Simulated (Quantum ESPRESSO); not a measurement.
**The (110) face of zinc-blende SiC (14-atom slab): surface electronic structure**

How far below the vacuum do the levels of the (110) face of zinc-blende SiC (14-atom slab) lie, and where along the normal do they sit?

Main program and level: Quantum ESPRESSO 7.5; DFT, PBEsol, plane waves, ultrasoft GBRV pseudopotentials, scalar-relativistic.

## (1) The starting structure

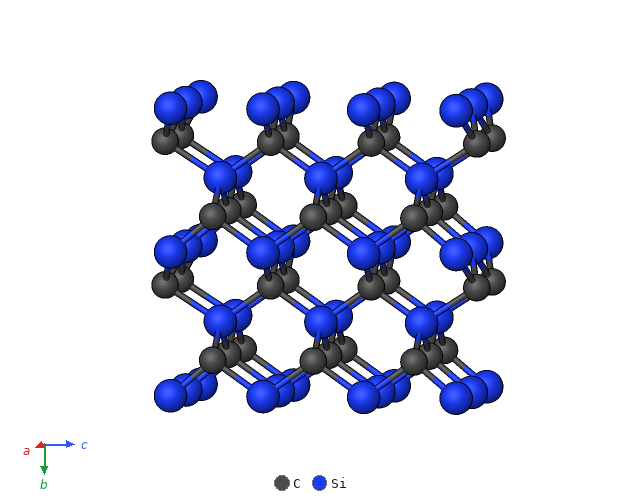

The cell as given, from the side, with the c axis across the page (carbon dark grey, silicon blue). 2×2×1 cells are drawn. Some periodic images of atoms are drawn too.

The cell holds 14 atoms: 7 C and 7 Si. Cell: a = 3.083 Å, b = 4.360 Å, c = 23.549 Å, α = 90.0°, β = 90.0°, γ = 90.0°. It derives from SiC. How the cell was made: stoichiometric; both faces alike; atomic planes: 7. Regions: L1, 2 atoms (1 Si and 1 C); L2, 2 atoms (1 C and 1 Si); L3, 2 atoms (1 C and 1 Si); mid, 2 atoms (1 Si and 1 C); rest, 6 atoms (3 Si and 3 C). Vacuum lies along c.

Coordinates:

```cif
data_structure
_symmetry_space_group_name_H-M 'P 1'
_symmetry_Int_Tables_number 1
_cell_length_a 3.0830
_cell_length_b 4.3600
_cell_length_c 23.5490
_cell_angle_alpha 90.000
_cell_angle_beta 90.000
_cell_angle_gamma 90.000
_cell_volume 316.54
loop_
_atom_site_label
_atom_site_type_symbol
_atom_site_fract_x
_atom_site_fract_y
_atom_site_fract_z
_atom_site_occupancy
C1 C 0.50000 0.25000 0.70275 1
Si2 Si 0.00000 0.00000 0.68576 1
Si3 Si 0.50000 0.50000 0.63092 1
C4 C 0.00000 0.75000 0.63092 1
Si5 Si 0.00000 0.00000 0.56546 1
C6 C 0.50000 0.25000 0.56546 1
Si7 Si 0.50000 0.50000 0.50000 1
C8 C 0.00000 0.75000 0.50000 1
Si9 Si 0.00000 0.00000 0.43454 1
C10 C 0.50000 0.25000 0.43454 1
Si11 Si 0.50000 0.50000 0.36908 1
C12 C 0.00000 0.75000 0.36908 1
Si13 Si 0.00000 0.00000 0.31424 1
C14 C 0.50000 0.25000 0.29725 1
```

## (2) Relaxing the atoms

The cut or typed positions aren't at rest, and spectra shift with geometry, so the relaxation comes first. 6 atoms are held to stand for the bulk.

relax.in reads:

```
&control
  calculation = 'relax'
  prefix = 'pes'
  outdir = './tmp'
  pseudo_dir = './pp'
  tprnfor = .true.
  nstep = 45
  forc_conv_thr = 0.00117
/
&system
  ibrav = 0
  nat = 14
  ntyp = 2
  ecutwfc = 40.0
  ecutrho = 200.0
  occupations = 'smearing'
  nbnd = 40
  smearing = 'fd'
  degauss = 0.00147
/
&electrons
  conv_thr = 8.4e-08
  mixing_beta = 0.3
  electron_maxstep = 120
  mixing_mode = 'local-TF'
/
&ions
/
ATOMIC_SPECIES
C 12.0110 c_pbesol_v1.2.uspp.F.UPF
Si 28.0850 si_pbesol_v1.uspp.F.UPF
CELL_PARAMETERS angstrom
 3.082985566 0.000000000 0.000000000
 0.000000000 4.360000000 0.000000000
 0.000000000 0.000000000 23.548956698
ATOMIC_POSITIONS crystal
C 0.500000000 0.250000000 0.702746916
Si 0.000000000 0.000000000 0.685761026
Si 0.500000000 0.500000000 0.630918138
C 0.000000000 0.750000000 0.630918138
Si 0.000000000 0.000000000 0.565459069 0 0 0
C 0.500000000 0.250000000 0.565459069 0 0 0
Si 0.500000000 0.500000000 0.500000000 0 0 0
C 0.000000000 0.750000000 0.500000000 0 0 0
Si 0.000000000 0.000000000 0.434540931 0 0 0
C 0.500000000 0.250000000 0.434540931 0 0 0
Si 0.500000000 0.500000000 0.369081862
C 0.000000000 0.750000000 0.369081862
Si 0.000000000 0.000000000 0.314238974
C 0.500000000 0.250000000 0.297253084
K_POINTS automatic
8 6 1 0 0 0
```

Launch:

```
> OMP_NUM_THREADS=1 mpirun -n 4 pw.x -nk 4 -in relax.in > relax.out
```

The program printed:

```text
Program PWSCF v.7.5 starts

     This program is part of the open-source Quantum ESPRESSO suite
     for quantum simulation of materials; please cite
         "P. Giannozzi et al., J. Phys.:Condens. Matter 21 395502 (2009);
         "P. Giannozzi et al., J. Phys.:Condens. Matter 29 465901 (2017);
         "P. Giannozzi et al., J. Chem. Phys. 152 154105 (2020);
          URL
     in publications or presentations arising from this work. More details at

     Parallel version (MPI & OpenMP), running on       4 processor cores
     Number of MPI processes:                 4
     Threads/MPI process:                     1

     MPI processes distributed on     1 nodes
     51727 MiB available memory on the printing compute node when the environment starts

     Current dimensions of program PWSCF are:
     Max number of different atomic species (ntypx) = 10
     Max number of k-points (npk) =  40000
     Max angular momentum in pseudopotentials (lmaxx) =  4
     Message from routine setup:
     using ibrav=0 with symmetry is DISCOURAGED, use correct ibrav instead

     K-points division:     npool     =       4
     Subspace diagonalization in iterative solution of the eigenvalue problem:
     a serial algorithm will be used

     G-vector sticks info
     --------------------
     sticks:   dense  smooth     PW     G-vecs:    dense   smooth      PW
     Sum         767     615    191               102043    73097   12345

     Using Slab Decomposition

     bravais-lattice index     =            0
     lattice parameter (alat)  =       5.8260  a.u.
     unit-cell volume          =    2136.1230 (a.u.)^3
     number of atoms/cell      =           14
     number of atomic types    =            2
     number of electrons       =        56.00
     number of Kohn-Sham states=           40
     kinetic-energy cutoff     =      40.0000  Ry
     charge density cutoff     =     200.0000  Ry
     scf convergence threshold =      8.4E-08
     mixing beta               =       0.3000
     number of iterations used =            8  local-TF  mixing
     energy convergence thresh.=      1.0E-04
     force convergence thresh. =      1.2E-03
     Exchange-correlation= SLA  PW   PSX  PSC
                           (   1   4  10   8   0   0   0)
     nstep                     =           45

     celldm(1)=   5.825998  celldm(2)=   0.000000  celldm(3)=   0.000000
     celldm(4)=   0.000000  celldm(5)=   0.000000  celldm(6)=   0.000000

     crystal axes: (cart. coord. in units of alat)
               a(1) = (   1.000000   0.000000   0.000000 )
               a(2) = (   0.000000   1.414214   0.000000 )
               a(3) = (   0.000000   0.000000   7.638361 )

     reciprocal axes: (cart. coord. in units 2 pi/alat)
               b(1) = (  1.000000  0.000000  0.000000 )
               b(2) = (  0.000000  0.707107  0.000000 )
               b(3) = (  0.000000  0.000000  0.130918 )

     PseudoPot. # 1 for C  read from file:
     ./pp/c_pbesol_v1.2.uspp.F.UPF
     Pseudo is Ultrasoft + core correction, Zval =  4.0
     Generated by new atomic code, or converted to UPF format
     Using radial grid of  721 points,  4 beta functions with:
                l(1) =   0
                l(2) =   0
                l(3) =   1
                l(4) =   1
     Q(r) pseudized with  8 coefficients,  rinner =    1.100   1.100   1.100

     PseudoPot. # 2 for Si read from file:
     ./pp/si_pbesol_v1.uspp.F.UPF
     Pseudo is Ultrasoft + core correction, Zval =  4.0
     Generated by new atomic code, or converted to UPF format
     Using radial grid of  899 points,  6 beta functions with:
                l(1) =   0
                l(2) =   0
                l(3) =   1
                l(4) =   1
                l(5) =   2
                l(6) =   2
     Q(r) pseudized with  8 coefficients,  rinner =    0.900   0.900   0.900
                                                       0.900   0.900

     atomic species   valence    mass     pseudopotential
     C                 4.00    12.01100     C ( 1.00)
     Si                4.00    28.08500     Si( 1.00)

      4 Sym. Ops. (no inversion) found

   Cartesian axes

     site n.     atom                  positions (alat units)
         1        C      tau(   1) = (   0.5000000   0.3535534   5.3678346  )
         2        Si     tau(   2) = (   0.0000000   0.0000000   5.2380903  )
         3        Si     tau(   3) = (   0.5000000   0.7071068   4.8191805  )
         4        C      tau(   4) = (   0.0000000   1.0606602   4.8191805  )
         5        Si     tau(   5) = (   0.0000000   0.0000000   4.3191805  )
         6        C      tau(   6) = (   0.5000000   0.3535534   4.3191805  )
         7        Si     tau(   7) = (   0.5000000   0.7071068   3.8191805  )
         8        C      tau(   8) = (   0.0000000   1.0606602   3.8191805  )
         9        Si     tau(   9) = (   0.0000000   0.0000000   3.3191805  )
        10        C      tau(  10) = (   0.5000000   0.3535534   3.3191805  )
        11        Si     tau(  11) = (   0.5000000   0.7071068   2.8191805  )
        12        C      tau(  12) = (   0.0000000   1.0606602   2.8191805  )
        13        Si     tau(  13) = (   0.0000000   0.0000000   2.4002707  )
        14        C      tau(  14) = (   0.5000000   0.3535534   2.2705264  )

     number of k points=    20  Fermi-Dirac smearing, width (Ry)=  0.0015
                       cart. coord. in units 2pi/alat
        k(    1) = (   0.0000000   0.0000000   0.0000000), wk =   0.0416667
        k(    2) = (   0.0000000   0.1178511   0.0000000), wk =   0.0833333
        k(    3) = (   0.0000000   0.2357023   0.0000000), wk =   0.0833333
        k(    4) = (   0.0000000  -0.3535534   0.0000000), wk =   0.0416667
        k(    5) = (   0.1250000   0.0000000   0.0000000), wk =   0.0833333
        k(    6) = (   0.1250000   0.1178511   0.0000000), wk =   0.1666667
        k(    7) = (   0.1250000   0.2357023   0.0000000), wk =   0.1666667
        k(    8) = (   0.1250000  -0.3535534   0.0000000), wk =   0.0833333
        k(    9) = (   0.2500000   0.0000000   0.0000000), wk =   0.0833333
        k(   10) = (   0.2500000   0.1178511   0.0000000), wk =   0.1666667
        k(   11) = (   0.2500000   0.2357023   0.0000000), wk =   0.1666667
        k(   12) = (   0.2500000  -0.3535534   0.0000000), wk =   0.0833333
        k(   13) = (   0.3750000   0.0000000   0.0000000), wk =   0.0833333
        k(   14) = (   0.3750000   0.1178511   0.0000000), wk =   0.1666667
        k(   15) = (   0.3750000   0.2357023   0.0000000), wk =   0.1666667
[...]
k = 0.3750-0.3536 0.0000 (  9114 PWs)   bands (ev):

[...]
k =-0.5000 0.0000 0.0000 (  9168 PWs)   bands (ev):

[...]
k =-0.5000 0.1179 0.0000 (  9164 PWs)   bands (ev):

[...]
k =-0.5000 0.2357 0.0000 (  9120 PWs)   bands (ev):

[...]
k =-0.5000-0.3536 0.0000 (  9132 PWs)   bands (ev):

[...]
the Fermi energy is     1.5845 ev

!    total energy              =    -147.12646588 Ry
[...]
smearing contrib. (-TS)   =      -0.00010767 Ry
     internal energy E=F+TS    =    -147.12635821 Ry

     The total energy is F=E-TS. E is the sum of the following terms:
     one-electron contribution =   -1774.05481637 Ry
     hartree contribution      =     905.68599754 Ry
     xc contribution           =     -55.92226928 Ry
     ewald contribution        =     777.16472990 Ry

     convergence has been achieved in  11 iterations

[...]
Forces acting on atoms (cartesian axes, Ry/au):

[...]
atom    7 type  2   force =     0.00000000   -0.00649874    0.00000000
     atom    8 type  1   force =     0.00000000   -0.00765727    0.00000000
     atom    9 type  2   force =     0.00000000   -0.00216238    0.00018303
     atom   10 type  1   force =     0.00000000    0.00041441   -0.01084847
     atom   11 type  2   force =     0.00000000    0.00512093    0.00297190
     atom   12 type  1   force =     0.00000000    0.00077476    0.00623998
     atom   13 type  2   force =    -0.00000000    0.00103660    0.00408292
     atom   14 type  1   force =    -0.00000000    0.00189368    0.00368381

     Total force =     0.014798     Total SCF correction =     0.000091
     Energy error            =      3.7E-04 Ry
     Gradient error          =      6.2E-03 Ry/Bohr

     number of scf cycles    =   6
     number of bfgs steps    =   5

     energy             old  =    -147.1260926285 Ry
     energy             new  =    -147.1264658754 Ry

     CASE: energy            _new < energy            _old

     new trust radius        =       0.0131165888 bohr
     new conv_thr            =       0.0000000031 Ry

ATOMIC_POSITIONS (crystal)
C                0.5000000000        0.2365877975        0.6971121299
Si               0.0000000000        0.0409285441        0.6867345951
Si               0.5000000000        0.4925115620        0.6338813223
C               -0.0000000000        0.7375236766        0.6323040312
Si               0.0000000000        0.0000000000        0.5654590690    0   0   0
C                0.5000000000        0.2500000000        0.5654590690    0   0   0
Si               0.5000000000        0.5000000000        0.5000000000    0   0   0
C                0.0000000000        0.7500000000        0.5000000000    0   0   0
Si               0.0000000000        0.0000000000        0.4345409310    0   0   0
C                0.5000000000        0.2500000000        0.4345409310    0   0   0
Si               0.5000000000        0.4925115620        0.3661186777
C                0.0000000000        0.7375236766        0.3676959688
Si              -0.0000000000        0.0409285441        0.3132654049
C                0.5000000000        0.2365877975        0.3028878701

     XML data file
     NEW-OLD atomic charge density approx. for the potential

[...]
per-process dynamical memory:   145.7 Mb

     Self-consistent Calculation

[...]
total energy              =    -147.12679746 Ry
     estimated scf accuracy    <       0.00000312 Ry

     iteration #  5     ecut=    40.00 Ry     beta= 0.30
     Davidson diagonalization with overlap
     ethr =  5.57E-09,  avg # of iterations =  2.0

     negative rho (up, down):  1.077E-03 0.000E+00

     total cpu time spent up to now is      413.8 secs

     total energy              =    -147.12679815 Ry
     estimated scf accuracy    <       0.00000042 Ry

     iteration #  6     ecut=    40.00 Ry     beta= 0.30
     Davidson diagonalization with overlap
     ethr =  7.56E-10,  avg # of iterations =  2.0

     negative rho (up, down):  1.071E-03 0.000E+00

     total cpu time spent up to now is      418.3 secs

     total energy              =    -147.12679821 Ry
     estimated scf accuracy    <       0.00000012 Ry

     iteration #  7     ecut=    40.00 Ry     beta= 0.30
     Davidson diagonalization with overlap
     ethr =  2.05E-10,  avg # of iterations =  2.8

     negative rho (up, down):  1.068E-03 0.000E+00

     total cpu time spent up to now is      423.0 secs

     total energy              =    -147.12679823 Ry
     estimated scf accuracy    <       0.00000008 Ry

     iteration #  8     ecut=    40.00 Ry     beta= 0.30
     Davidson diagonalization with overlap
     ethr =  1.38E-10,  avg # of iterations =  1.6

     negative rho (up, down):  1.060E-03 0.000E+00

     total cpu time spent up to now is      427.0 secs

     total energy              =    -147.12679823 Ry
     estimated scf accuracy    <       0.00000003 Ry

     iteration #  9     ecut=    40.00 Ry     beta= 0.30
     Davidson diagonalization with overlap
     ethr =  5.76E-11,  avg # of iterations =  2.0

     negative rho (up, down):  1.056E-03 0.000E+00

     total cpu time spent up to now is      431.3 secs

     total energy              =    -147.12679824 Ry
     estimated scf accuracy    <          9.8E-09 Ry

     iteration # 10     ecut=    40.00 Ry     beta= 0.30
     Davidson diagonalization with overlap
     ethr =  1.75E-11,  avg # of iterations =  2.0

     negative rho (up, down):  1.043E-03 0.000E+00

     total cpu time spent up to now is      435.8 secs

     total energy              =    -147.12679825 Ry
     estimated scf accuracy    <       0.00000002 Ry

     iteration # 11     ecut=    40.00 Ry     beta= 0.30
     Davidson diagonalization with overlap
     ethr =  1.75E-11,  avg # of iterations =  2.0

     negative rho (up, down):  1.041E-03 0.000E+00

     total cpu time spent up to now is      440.5 secs

     total energy              =    -147.12679825 Ry
     estimated scf accuracy    <          5.9E-09 Ry

     iteration # 12     ecut=    40.00 Ry     beta= 0.30
     Davidson diagonalization with overlap
     ethr =  1.05E-11,  avg # of iterations =  1.1

     negative rho (up, down):  1.040E-03 0.000E+00

     total cpu time spent up to now is      443.9 secs

     End of self-consistent calculation

          k = 0.0000 0.0000 0.0000 (  9107 PWs)   bands (ev):

[...]
k = 0.0000 0.1179 0.0000 (  9077 PWs)   bands (ev):

[...]
k = 0.0000 0.2357 0.0000 (  9102 PWs)   bands (ev):

[...]
k = 0.0000-0.3536 0.0000 (  9092 PWs)   bands (ev):

[...]
k = 0.1250 0.0000 0.0000 (  9095 PWs)   bands (ev):

[...]
k = 0.1250 0.1179 0.0000 (  9094 PWs)   bands (ev):

[...]
k = 0.1250 0.2357 0.0000 (  9107 PWs)   bands (ev):

[...]
k = 0.1250-0.3536 0.0000 (  9118 PWs)   bands (ev):

[...]
k = 0.2500 0.0000 0.0000 (  9118 PWs)   bands (ev):

[...]
-2.8799  -2.3281  -2.1264  -2.0652  -1.7802  -1.7597  -1.2672  -1.1522
    -0.7195  -0.2070   0.6163   0.8596   3.6751   3.9388   4.5893   5.0394
     5.1837   5.4333   6.2567   6.8045   7.1261   7.3430   7.4873   7.5631

          k = 0.2500 0.1179 0.0000 (  9130 PWs)   bands (ev):

   -13.2282 -12.6997 -11.7116 -10.3085  -9.7491  -9.4858  -9.4565  -6.1360
    -5.9587  -5.8835  -5.0508  -4.1219  -4.1115  -3.8040  -3.3674  -3.0324
    -2.6581  -2.6133  -2.2370  -2.1454  -1.9872  -1.4023  -1.2657  -1.0813
    -0.3405  -0.2207   0.8346   1.0336   3.5402   3.8551   4.8486   5.0324
     5.3437   5.7085   6.4518   7.0707   7.2638   7.6149   7.8054   8.0145

          k = 0.2500 0.2357 0.0000 (  9117 PWs)   bands (ev)
```

Wall time 11 min (4 MPI ranks of Arm Neoverse V1, shared host).

Relaxation path:

```
step  energy less that of the first step (eV)  largest force (eV/Å)
   1                                   0.0000                7.0144
   2                                  -1.5506                1.4687
   3                                  -1.7340                1.0937
   4                                  -1.8335                0.5157
   5                                  -1.8675                0.2881
   6                                  -1.8726                0.2791
   7                                  -1.8771                0.2813
   8                                  -1.8821                0.2673
   9                                  -1.8861                0.2247
  10                                  -1.8877                0.2581
  11                                  -1.8883                0.2562
```

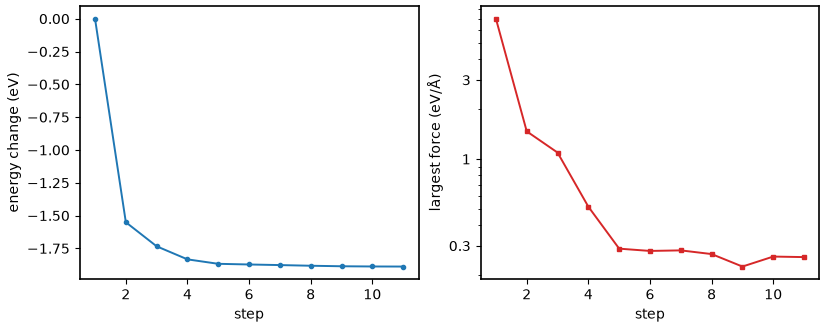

Energy and largest force along the relaxation.

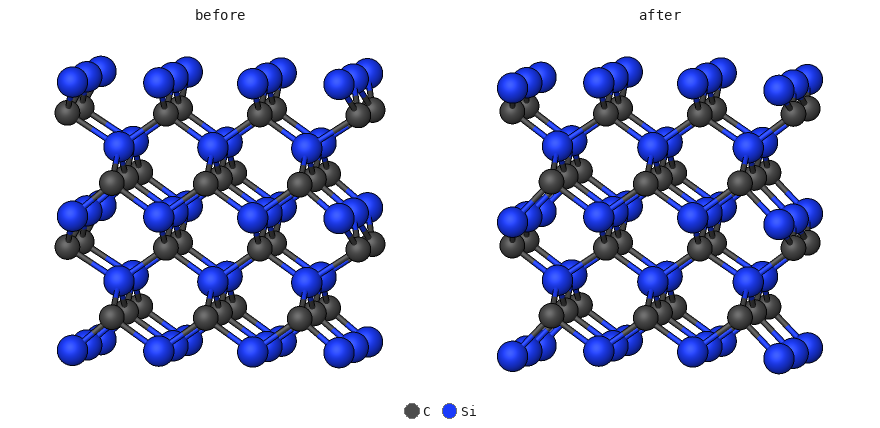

The structure before and after the relaxation, drawn at the same scale.

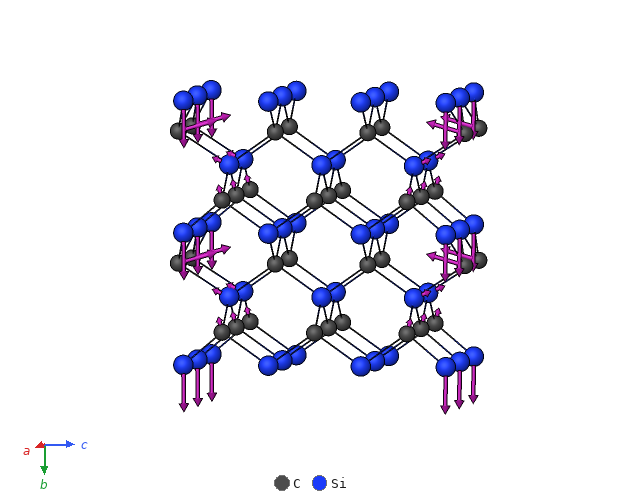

Displacements in the relaxation, exaggerated; the longest in the cell stands for 0.19 Å. 2×2×1 cells are drawn. Some periodic images of atoms are drawn too.

The atoms that moved most (Å):

```
atom     dx      dy      dz  length
 Si2  0.000   0.194  -0.002   0.194
Si13  0.000   0.194   0.002   0.194
  C1  0.000  -0.046  -0.160   0.167
 C14  0.000  -0.046   0.160   0.167
 Si3  0.000  -0.021   0.049   0.053
Si11  0.000  -0.021  -0.049   0.053
  C4  0.000  -0.045   0.011   0.046
 C12  0.000  -0.045  -0.011   0.046
```

This step gave:

- free energy: -2001.7733 eV
- Fermi energy: 1.586 eV

The relaxation ends 135 meV an atom lower, with a reported largest force of 0.26 eV/Å.

(Part 1 of 6 ends here.)

[Logs are printed without paths, hosts, clocks, repeated set-up lines and the standing remarks that a program may print on its own settings, such as how far it seeks lower states.]

[Hosts, paths, dates, database ids (printed as entryN), source tags and the programs' standing remarks are cut or masked in the printed files.]

[Maps of the electrostatic potential energy from the unnamed code leave out the sawtooth potential of an applied field or a dipole correction, so their vacuum need not be flat; work functions include it.]
